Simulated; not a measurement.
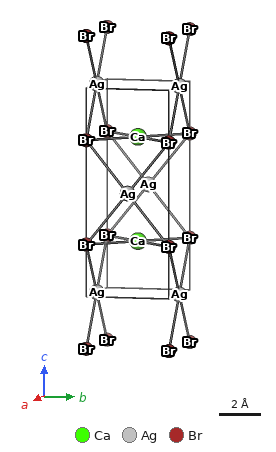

This is the input geometry for a relaxation of crystalline CaAgBr (a generated structure, set up in P4_2/mmc). A ball-and-stick model of the cell of the calculation, seen slightly off an axis.

Method: DFT PBE, scalar-relativistic, plane waves, PAW.

The input:
```yaml
crystal:
  lattice:
    - [4.2452579288, 0.0, 0.0]
    - [0.0, 4.2452579288, 0.0]
    - [0.0, 0.0, 10.4534020626]
  atoms:
    - { symbol: Ca, position: [0.5, 0.5, 0.25] }
    - { symbol: Ca, position: [0.5, 0.5, 0.75] }
    - { symbol: Ag, position: [0.5, 0.0, 0.0] }
    - { symbol: Ag, position: [0.0, 0.5, 0.5] }
    - { symbol: Br, position: [0.0, 0.0, 0.25] }
    - { symbol: Br, position: [0.0, 0.0, 0.75] }
basis:
  ecutwfc: 420
kpoints:
  mp_grid: { grid: [10, 10, 4] }
hamiltonian:
  xc: pbe
scf:
  occupations: { method: gaussian, width: 0.1 }
output:
  forces: true
  stress: true
  eigenvalues: true
relax:
  adjacent_minimum: "off"
  f_tol: 0.01
  max_steps: 80
  cell: { stress_tol: 0.05 }
```

Launched with:
```bash
dft run input.yaml --threads 1 --pin off --max-ram 2560MiB --backend cpu --events-out ev --progress --plain --runs-dir out
```

**Predict the outcome.**

No atom moves by more than 0.005 Å relative to the cell. The volume changes by −0.6 %, with a = b 4.245 → 4.219 Å (−0.6 %), c 10.453 → 10.523 Å (+0.7 %). Near-neighbour distances that change, for instance: Ca1–Br5 3.002 → 2.984 Å, Ag3–Br5 3.367 → 3.372 Å. The space group stays P4_2/mmc (No. 131). After 3 accepted moves (4 points after the start) the energy has fallen by 0.4 meV per atom. All forces vanish by symmetry, so only the cell relaxes. The pressure goes from −0.17 to 0.00 GPa. The SCF was repeated once at an unchanged geometry on a basis and grid sized afresh for the cell, which shifted the energy by less than 0.05 meV per atom at most. Cost: 4.9 min on 1 thread of AMD EPYC (Zen 3), on a shared host, peak memory 0.68 GiB.

The structure at the end:

```xyz
6
Lattice="4.2194 0.0000 0.0000 0.0000 4.2194 0.0000 0.0000 0.0000 10.5232" Properties=species:S:1:pos:R:3 pbc="T T T"
Ca    2.1097    2.1097    2.6308
Ca    2.1097    2.1097    7.8924
Ag    2.1097    0.0000    0.0000
Ag    0.0000    2.1097    5.2616
Br    0.0000    0.0000    2.6308
Br    0.0000    0.0000    7.8924
```
